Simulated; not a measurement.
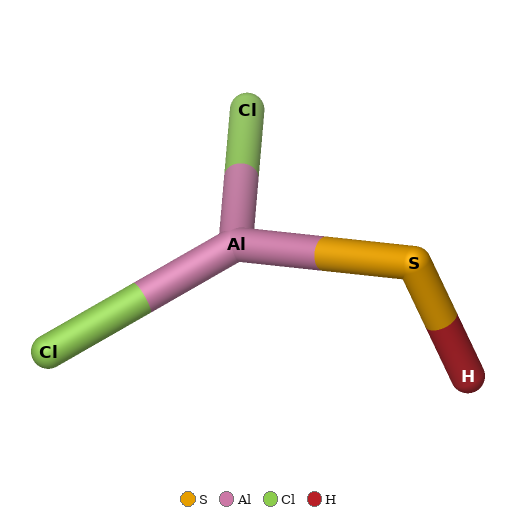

The picture shows the input geometry.

The calculation was set up as follows.

```yaml
crystal:
  periodic: [false, false, false]
  atoms:
    - {symbol: S, position_ang: [0.055400, 1.686300, -0.517300]}
    - {symbol: Al, position_ang: [0.266100, -0.480500, -0.092200]}
    - {symbol: Cl, position_ang: [1.538700, -1.125300, 1.559600]}
    - {symbol: Cl, position_ang: [-0.719900, -1.970000, -1.318100]}
    - {symbol: H, position_ang: [-1.090500, 1.815800, 0.326700]}
basis:
  gaussian: {orbitals: def2-SVP}
hamiltonian: {xc: pbe, dispersion: d4}
relax: {f_tol: 0.03, max_steps: 250}
```

Command:

```sh
dft run in.yaml --threads 4 --pin off --events-out ev --progress --plain --max-ram 8704MiB
```

Result (its end):

```
846 factors; their error is unknown
mean field -42466.91943025 eV, -1560.6305039498 hartree, gradient 6.7e-5 eV, S^2 0.000000; 1 other end points of the search recorded, 0 dependent functions left out
the calculation of the forces begins
reference -42466.91946263 eV, -1560.6305051397 hartree; 32, 32 occupied and 45, 45 virtual orbitals, 846 factors
Total energy: -42467.08016085 eV, -1560.6364106905 hartree
Atom 0 at    -0.045803     1.706929     0.215549 Å, force    -0.007740    -0.014222    -0.005077 eV/Å
Atom 1 at     0.280324    -0.445455     0.145000 Å, force     0.012101     0.014358    -0.000245 eV/Å
Atom 2 at     1.852593    -1.260082     1.272146 Å, force     0.003552    -0.012727     0.005163 eV/Å
Atom 3 at    -0.936153    -1.698192    -1.029086 Å, force    -0.001135     0.003709     0.003588 eV/Å
Atom 4 at    -1.101160     1.623100    -0.644909 Å, force    -0.006780     0.008882    -0.003429 eV/Å
Dipole moment:    -0.175271     0.133501    -0.116610 e Å
```

Time and hardware: the calculation behind this (5 atoms in its input) took 17 s (wall time) on 4 threads of Arm Neoverse N1. The host was shared, and the program was a development build.
